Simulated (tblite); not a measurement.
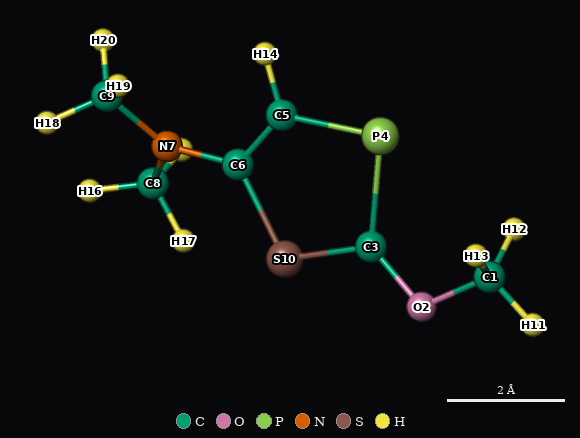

C6H10NOPS, before the relaxation. The picture is a ball-and-stick view, seen from a free direction.

The calculation used GFN2-xTB geometry optimisation, gas phase in tblite.

```xyz
20

C     4.3869    0.0973   -0.5450
O     3.4382   -0.6469    0.1937
C     2.1962   -0.1543   -0.0618
P     1.6508    1.3535   -1.1772
C    -0.1865    1.0067   -0.7823
C    -0.6359    0.0714   -0.0518
N    -1.9882   -0.1523    0.1908
C    -2.4108   -1.5533    0.1416
C    -2.9757    0.8565    0.5022
S     0.7794   -0.8650    0.5737
H     5.3504   -0.4347   -0.4550
H     4.0971    0.0699   -1.6278
H     4.4430    1.1417   -0.1657
H    -0.8683    1.7108   -1.2659
H    -2.6101   -1.8796   -0.9109
H    -3.3125   -1.7598    0.7654
H    -1.5345   -2.1452    0.4890
H    -3.6577    0.4945    1.3380
H    -2.4762    1.8087    0.7813
H    -3.6907    0.9907   -0.3449
```

Predict the outcome.

The largest move after the best rigid fit is that of H20, 0.92 Å. By element the largest moves are H 0.92 Å, O 0.58 Å, C 0.49 Å, S 0.48 Å, P 0.48 Å, N 0.27 Å. Near-neighbour distances that change, for instance: C3–P4 1.953 → 1.712 Å, P4–C5 1.911 → 1.764 Å, C5–C6 1.269 → 1.361 Å, C6–S10 1.809 → 1.753 Å. Among the angles between lasting bonds that change: C3–S10–C6 107.8° → 94.7°, P4–C3–S10 107.6° → 118.1°, N7–C6–S10 128.1° → 118.1°. After 138 geometry steps the energy has fallen by 1.863 eV. The run took 1.2 s on 1 thread of Arm Neoverse V2 (shared host).

History of the run:

```tsv
step	E − E(0), eV
0	0.0000
1	-0.7565
2	-1.1772
3	-1.3456
4	-1.4529
5	-1.5275
6	-1.5922
7	-1.6299
8	-1.6679
9	-1.6926
10	-1.7106
17	-1.7649
23	-1.7871
30	-1.8057
37	-1.8274
44	-1.8342
50	-1.8421
57	-1.8484
64	-1.8514
71	-1.8537
77	-1.8544
84	-1.8560
91	-1.8580
98	-1.8589
104	-1.8592
111	-1.8598
118	-1.8612
125	-1.8619
131	-1.8624
138	-1.8629
```

Final geometry:

```xyz
20

C     4.2311    0.0547   -0.6885
O     3.1567   -0.7613   -0.2993
C     1.9550   -0.1395   -0.2934
P     1.6094    1.4833   -0.7166
C    -0.1156    1.2967   -0.3997
C    -0.5796    0.0985    0.0484
N    -1.8650   -0.1947    0.4325
C    -2.2713   -1.5785    0.4836
C    -2.8956    0.7625    0.1039
S     0.6375   -1.1529    0.2141
H     5.1202   -0.5720   -0.6673
H     4.0705    0.4508   -1.6980
H     4.3438    0.8996    0.0009
H    -0.7597    2.1442   -0.5584
H    -2.3697   -2.0234   -0.5141
H    -3.2293   -1.6480    0.9961
H    -1.5358   -2.1506    1.0481
H    -3.8358    0.4272    0.5370
H    -2.6453    1.7306    0.5370
H    -3.0265    0.8833   -0.9786
```

The end point in the same view:

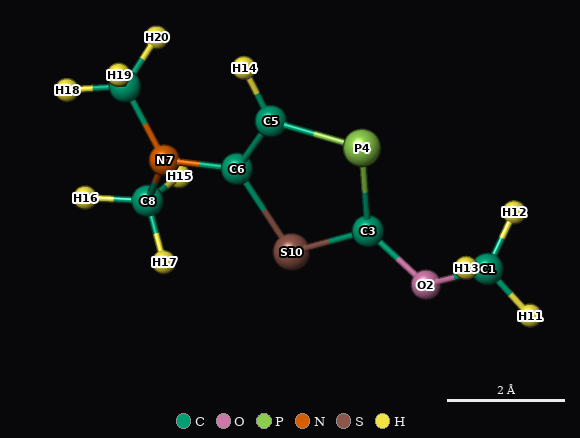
